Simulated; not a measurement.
GdPd: phonon calculation

- system: GdPd (Cmcm, 4 atoms in the cell)
- method: DFT PBEsol, scalar-relativistic, plane waves, PAW

It belongs to a series of runs on one base structure; here: phonons by finite displacements.

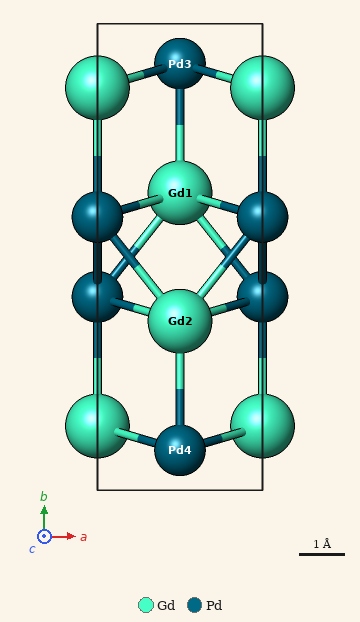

*The input geometry (ball-and-stick view of the cell 2 times as large as that of the calculation, set on its symmetry axes, along the c axis; atoms are numbered from 1 in the order of the input). An atom can appear more than once, as a periodic image.*

**Input file**
```yaml
crystal:
  lattice:
    - [1.8588990545, -5.2537349048, 0.0]
    - [1.8588990545, 5.2537349048, 0.0]
    - [0.0, 0.0, 4.5125979027]
  atoms:
    - { symbol: Gd, position: [0.8623952313, 0.1376047687, 0.25], spin: 7.66 }
    - { symbol: Gd, position: [0.1376047687, 0.8623952313, 0.75], spin: 7.66 }
    - { symbol: Pd, position: [0.5855204087, 0.4144795913, 0.25] }
    - { symbol: Pd, position: [0.4144795913, 0.5855204087, 0.75] }
basis:
  ecutwfc: 420
  ecutrho_ratio: 4
kpoints:
  mp_grid: { grid: [10, 10, 8] }
hamiltonian:
  xc: pbesol
scf:
  occupations: { method: gaussian, width: 0.15 }
  lower_state_search: "off"
output: {}
magnetization:
  spin_polarized: true
phonons:
  method: fd
  supercell: [2, 2, 2]
  qpath:
    path:
      - [[0.0, 0.0, 0.0], [-0.5, 0.5, 0.0], [-0.28129791, 0.71870209, 0.0]]
      - [[0.28129791, 0.28129791, 0.0], [0.0, 0.0, 0.0], [0.0, 0.0, 0.5], [0.28129791, 0.28129791, 0.5]]
      - [[-0.28129791, 0.71870209, 0.5], [-0.5, 0.5, 0.5], [-0.5, 0.5, 0.0]]
      - [[0.0, 0.0, 0.0], [0.0, 0.5, 0.0], [0.0, 0.5, 0.5], [0.0, 0.0, 0.5], [-0.5, 0.5, 0.5]]
    npoints: 6
  temperatures: { t_min: 0, t_max: 1000, t_step: 100 }
checkpoint:
  read: start.run
  write: ck
  compress: false
  write_wavefunctions: false
  write_every: 100000
```

Run on 4 threads of Arm Neoverse V1, 24 GiB of memory available, shared host.

Launch command:
```bash
dft run input.yaml --threads 4 --pin off --max-ram 8192MiB --backend cpu --events-out ev --progress --plain --runs-dir out
```

**Output**
```
Warning: phonons: the dynamical matrix that this run interpolates holds no multipole term above the dipole-dipole one, and a site of this crystal is no centre of inversion, so its interpolated transverse optical and acoustic branches and sound speeds can stay off near Gamma, and the density of states and the thermodynamics with them. What a run solves at a wave vector of phonons.qpoints, Gamma apart, where the deck admits one, is free of this, and under fd what a larger phonons.supercell samples
Engine: dft, aarch64-unknown-linux-gnu
Pseudopotentials: kind: paw
Pseudopotential: Gd, paw, valence charge 18, recommended cutoff 420 eV (normal), Gd.paw
Pseudopotential: Pd, paw, valence charge 18, recommended cutoff 420 eV (normal), Pd.paw
Functional definition: PBEsol
  exchange = pbesol_x
  correlation = pbesol_c
Error: memory limit exceeded: the `cold-start seed` phase of `displaced supercell` needs 9.55 GiB against the run's memory maximum of 8.00 GiB; largest carriers: wavefunctions 8.88 GiB, unmodelled-tail allowance 0.36 GiB, ion tables 0.13 GiB, trial-orbital tables 0.09 GiB, plane-wave basis 0.05 GiB; this run sums exchange and correlation above basis.xc_grid: 1 (its plan line states the level, which a resume's fixed deck keeps): xc box scratch, where this phase holds it, is freed by typing basis.xc_grid: 1 where that is served, the dense box, on which forces and the stress change with where the atoms sit on the grid; above 1 it holds sets of fields, each of the dense FFT grid's size, one where xc_sum_sets_ram_shed is told, and more where that grid is small for the threads, which a lower --threads can ease, or where more sets divide its points along the first axis more evenly among the threads; basis.xc_grid: 2 can take less where it holds more than four sets; beside a kernel that the sum folds it holds no such fields, which stand under nonlocal-correlation fold; on files that bring a core charge a lower level frees more under converged xc re-evaluation or converged xc re-evaluation excess, where this phase holds it, and far more under ion tables or, behind the SCF, source scf tables, which hold that charge on the exchange–correlation grid, the cube of the level in points for each point of the dense grid (where the key is left out runs that use forces, runs that use the stress, dielectric runs by a finite field, finite-displacement phonons, runs of phonons.displacement_patterns under a GGA or a meta-GGA, phonons by method: dfpt, dielectric runs by the response, runs on support functions, runs on PAW files under a meta-GGA or a hybrid on one, runs at kind: all_electron or under a hybrid on a GGA, runs under a text's formulas of a gradient, and runs on PAW files that evaluate rPW86 or Becke's exchange or LYP's correlation can take a finer level, which can go by the root key accuracy; a number is taken as typed; a frozen pass over a finer state takes that state's level too); a lower level also moves a phonon response's frequencies, a U that a linear-response series measures and a field's Born charges, by the response (dielectric, § Limitations, in the input reference) or by a finite field; with basis.ecutrho_ratio left out a phonons.method: dfpt run under a GGA can take a denser grid at level 1, and more memory; under checkpoint.post_process_only, output.atomic_orbital_hamiltonian's pass stands at its saved state's level: that level is lowered only in the run that saves the state, and a lower --threads takes less chiefly on a dense grid that is small for the threads; a later phase of this entry needs more than this one; wavefunction blocks cannot be spilled: a `phonons` calculation is not among those that spill (`scf`, `evaluate`, and `md` and `relax` at a fixed cell)
with nothing else changed it takes a maximum of at least 9.56 GiB, with nothing to spare, and 10.51 GiB leaves up to a tenth: --max-ram 10.51GiB where that set the maximum, else more of the term that did, and with no share typed, where 10.51 GiB is over 0.88 of the host's memory or its container's limit, a share of 0.88 or more that holds the maximum too (--max-ram-frac F), where one does; The budget is ten elevenths of this run's memory maximum, which was set by `override`, `--max-ram`. Only more of that lifts it, as far as the next of its terms, where there is one: `probe`, the memory found free on the host or within its container's limit (plus what this process already holds); `hard-limit-fraction`, `--max-ram-frac`'s share of the host's memory or its container's limit, at most the whole. Or run on fewer --threads (every phase holds memory for each worker), or reduce the deck (k-points, bands, cutoff, basis.xc_grid; a resume cannot: its deck is fixed); --dry-run prints the memory plan (there is none under scf.eigensolver.kind: dense, nor of a phonons: deck that is refused for the q-mesh of its integrals; under relax.cell it leaves out what runs after the relaxation; the manual's page Python interface lists what else it leaves out, under The engine at run.memory_plan())
```

**Outcome**

```json
{"quantity": "outcome", "value": "refused by the program"}
{"quantity": "space group (tolerance 0.01 Å)", "value": "Cmcm (63)"}
```

**Diagnosis**

The program refused the input: “memory limit exceeded: the `cold-start seed` phase of `displaced supercell` needs 9.55 GiB against the run's memory maximum of 8.00 GiB; largest carriers: wavefunctions 8.88 GiB, unmodelled-tail allowance 0.36 GiB, ion tables 0.13 GiB, trial-orbital tables 0.09 GiB, plane-wave basis 0.05 GiB …”

Run time: the PBEsol phonon run behind this lasted 20 s of wall time on 4 threads of Arm Neoverse V1. The machine was shared, and the program was a development build.
